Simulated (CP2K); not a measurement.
**CH4BeO (BeMe(OH)): GFN1-xTB**

What is the energy change on altering one bond length of CH4BeO (BeMe(OH)) at GFN1-xTB? 

Program for the calculation: CP2K 2026.2.

2 further runs of the same task are left out: 2 set aside as unsound or not needed.

**1. The molecule**

The species is CH4BeO (7 atoms), meant as a singlet with charge 0. As SMILES, `[CH3][Be][OH]`. Geometry: a GFN2-xTB relaxation, a rough one for these elements and not checked as a minimum.

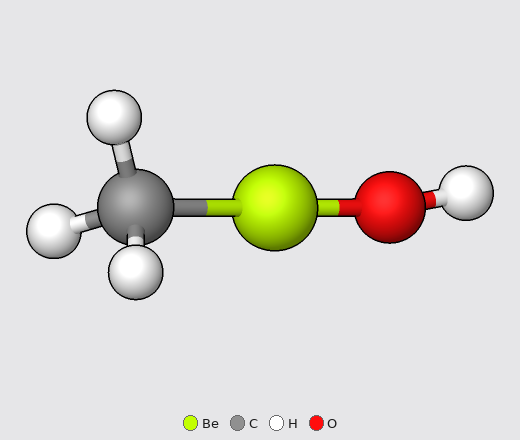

Viewed from a chosen angle; beryllium green, carbon grey, hydrogen white, oxygen red.

**2. Energy and gradient at GFN1-xTB**

Contents of mol.inp:

```
&GLOBAL
   PROJECT_NAME mol
   RUN_TYPE ENERGY_FORCE
   PRINT_LEVEL MEDIUM
&END GLOBAL

&FORCE_EVAL
   METHOD Quickstep
   &DFT
      CHARGE 0
      MULTIPLICITY 1
      &QS
         METHOD XTB
         EPS_DEFAULT 1.0E-10
         &XTB
            GFN_TYPE 1
            CHECK_ATOMIC_CHARGES F
         &END XTB
      &END QS
      &POISSON
         PERIODIC NONE
         POISSON_SOLVER ANALYTIC
      &END POISSON
      &SCF
         SCF_GUESS ATOMIC
         EPS_SCF 1.0E-07
         MAX_SCF 50
         &OT ON
            MINIMIZER DIIS
            PRECONDITIONER FULL_SINGLE_INVERSE
         &END OT
         &OUTER_SCF
            EPS_SCF 1.0E-07
            MAX_SCF 8
         &END OUTER_SCF
      &END SCF
      &PRINT
         &MOMENTS
            PERIODIC F
            REFERENCE COM
            MAX_MOMENT 1
         &END MOMENTS
         &MO_CUBES
            NLUMO 3
            NHOMO -1
            WRITE_CUBE F
         &END MO_CUBES
         &HIRSHFELD OFF
         &END HIRSHFELD
      &END PRINT
   &END DFT
   &SUBSYS
      &CELL
         ABC [angstrom] 17.5 17.7 20.5
         PERIODIC NONE
      &END CELL
      &COORD
         SCALED T
         Be   0.49205600   0.48988531   0.50194195
         C    0.48792857   0.49737232   0.58596780
         H    0.54395257   0.49550169   0.60888488
         H    0.45604743   0.45137853   0.60820439
         H    0.46149600   0.54862147   0.60450195
         O    0.49704229   0.47836497   0.43583024
         H    0.50838114   0.47409661   0.39111512
      &END COORD
   &END SUBSYS
   &PRINT
      &FORCES ON
      &END FORCES
   &END PRINT
&END FORCE_EVAL
```

On the command line:

```sh
$ OMP_NUM_THREADS=1 cp2k.psmp -i mol.inp -o mol.out
```

Output:

```text
CP2K| version string:                                       CP2K version 2026.2
[...]
 GLOBAL| Method name                                                        CP2K
[...]
 GLOBAL| Run type                                                   ENERGY_FORCE
[...]
                             - Atoms:                                          7
[...]
                             - Spherical basis functions:                     20
[...]
 Number of electrons:                                                         16
[...]
     1 OT DIIS     0.80E-01    0.0     0.13779432        -9.6573753184 -9.66E+00
[...]
    13 OT DIIS     0.80E-01    0.0     0.00000009        -9.7656288292 -2.09E-12
  *** SCF run converged in    13 steps ***
[...]
 TB_DIPOLE| Moment [Debye]          0.26360773       0.04490026      -1.18669488
 TB_DIPOLE| Derivative [a.u.]       0.00000000       0.00000000       0.00000000
[...]
 ENERGY| Total FORCE_EVAL ( QS ) energy [hartree]             -9.765628829205701
 FORCES| Atomic forces [hartree/bohr]
 FORCES|   Atom     x               y               z               |f|
 FORCES|      1 -7.17611757E-04 -1.32779414E-03 -5.77736436E-03   5.97125974E-03
 FORCES|      2  1.70847746E-05  2.10110264E-04  4.99668652E-03   5.00113131E-03
 FORCES|      3  1.40131308E-03 -6.66476277E-05  8.12060902E-04   1.62097599E-03
 FORCES|      4 -1.02241246E-03 -1.28189656E-03  1.34924442E-03   2.12345156E-03
 FORCES|      5 -8.98486675E-04  1.52404193E-03  4.36608837E-05   1.76971421E-03
 FORCES|      6  2.83763057E-03  2.05849670E-03  1.41959672E-03   3.78217012E-03
 FORCES|      7 -1.61751753E-03 -1.11631058E-03 -2.84388508E-03   3.45690535E-03
 FORCES| Sum    -7.35089073E-17  6.52689708E-17 -2.71917905E-16
 FORCES| Total atomic force                                       2.89141739E-16
[...]
```

It took 0.66 s on 1 thread of Arm Neoverse N1, shared host; peak memory 0.15 GiB.

**3. The distorted shape, same level**

Contents of molecule.inp:

```
&GLOBAL
  PROJECT_NAME molecule
  RUN_TYPE ENERGY_FORCE
  PRINT_LEVEL MEDIUM
&END

&FORCE_EVAL
  METHOD QUICKSTEP
  &DFT
    CHARGE 0
    MULTIPLICITY 1
    &QS
      METHOD XTB
      EPS_DEFAULT 1.0E-10
      &XTB
        GFN_TYPE 1
        CHECK_ATOMIC_CHARGES F
      &END
    &END
    &POISSON
      PERIODIC NONE
      POISSON_SOLVER ANALYTIC
    &END
    &SCF
      SCF_GUESS ATOMIC
      EPS_SCF 1.0E-07
      MAX_SCF 50
      &OT ON
        MINIMIZER DIIS
        PRECONDITIONER FULL_SINGLE_INVERSE
      &END
      &OUTER_SCF
        EPS_SCF 1.0E-07
        MAX_SCF 8
      &END
    &END
    &PRINT
      &MOMENTS
        PERIODIC F
        REFERENCE COM
        MAX_MOMENT 1
      &END
      &MO_CUBES
        NLUMO 3
        NHOMO -1
        WRITE_CUBE F
      &END
      &HIRSHFELD OFF
      &END
    &END
  &END
  &SUBSYS
    &CELL
      ABC [angstrom] 17.6 17.8 20.5
      PERIODIC NONE
    &END
    &COORD
      SCALED T
      Be   0.49368577   0.49222837   0.50117063
      C    0.48958179   0.49967331   0.58519649
      H    0.54528747   0.49781320   0.60811356
      H    0.45471253   0.44936545   0.60965620
      H    0.46329940   0.55063455   0.60373063
      O    0.49864372   0.48077275   0.43505893
      H    0.50991815   0.47652837   0.39034380
    &END
  &END
  &PRINT
    &FORCES ON
    &END
  &END
&END
```

On the command line:

```sh
$ OMP_NUM_THREADS=1 cp2k.psmp -i molecule.inp > molecule.out 2>&1
```

Output:

```text
CP2K| version string:                                       CP2K version 2026.2
[...]
 GLOBAL| Method name                                                        CP2K
[...]
 GLOBAL| Run type                                                   ENERGY_FORCE
[...]
                             - Atoms:                                          7
[...]
                             - Spherical basis functions:                     20
[...]
 Number of electrons:                                                         16
[...]
     1 OT DIIS     0.80E-01    0.0     0.13816310        -9.6519152836 -9.65E+00
[...]
    13 OT DIIS     0.80E-01    0.0     0.00000008        -9.7603223371 -1.92E-12
  *** SCF run converged in    13 steps ***
[...]
 TB_DIPOLE| Moment [Debye]          0.29771310       0.09269894      -1.22622227
 TB_DIPOLE| Derivative [a.u.]       0.00000000       0.00000000       0.00000000
[...]
 ENERGY| Total FORCE_EVAL ( QS ) energy [hartree]             -9.760322337068255
 FORCES| Atomic forces [hartree/bohr]
 FORCES|   Atom     x               y               z               |f|
 FORCES|      1 -1.27470324E-03 -2.09539857E-03 -5.16445081E-03   5.71726470E-03
 FORCES|      2 -2.29675999E-02 -3.34371934E-02  2.27519758E-02   4.65103102E-02
 FORCES|      3  2.27572994E-05 -1.80609554E-03  1.65560080E-03   2.45020673E-03
 FORCES|      4  2.49842525E-02  3.67493276E-02 -1.87783527E-02   4.82426417E-02
 FORCES|      5 -2.02296457E-03 -4.15739793E-04  9.09375158E-04   2.25658778E-03
 FORCES|      6  2.87021342E-03  2.10783135E-03  1.46912378E-03   3.85219454E-03
 FORCES|      7 -1.61195547E-03 -1.10273162E-03 -2.84327208E-03   3.44943671E-03
 FORCES| Sum     1.55691432E-16  1.12106505E-16 -1.27068495E-16
 FORCES| Total atomic force                                       2.30117563E-16
[...]
```

It took 0.67 s on 1 thread of Arm Neoverse N1, shared host; peak memory 0.15 GiB.

**4. Outcome**

At GFN1-xTB:

| quantity | value |
| --- | --- |
| first shape: total energy | -9.76563 Eh |
| first shape: dipole moment (from atomic charges alone) | 1.22 D |
| first shape: HOMO energy | -11.21 eV |
| first shape: dispersion energy | -3.10 kJ/mol |
| first shape: largest force on an atom | 0.307 eV/Å |
| distorted shape: total energy | -9.76032 Eh |
| distorted shape: dipole moment (from atomic charges alone) | 1.27 D |
| distorted shape: HOMO energy | -11.23 eV |
| distorted shape: dispersion energy | -3.10 kJ/mol |
| distorted shape: largest force on an atom | 2.481 eV/Å |
| energy change with the C2–H4 bond stretched from 1.087 to 1.196 Å | 0.144 eV |

In words: With the C2–H4 bond stretched from 1.087 to 1.196 Å the energy rises by 0.14 eV (13.9 kJ/mol). The first shape isn't relaxed at this level, so the change isn't measured from a minimum. The largest force (first shape) is 0.31 eV/Å: the shape isn't a stationary point for this species at this level. The dipole (first shape) comes from point charges on the atoms alone, without atomic dipoles, so it is partial. The dipole (distorted shape) comes from point charges on the atoms alone, without atomic dipoles, so it is partial.
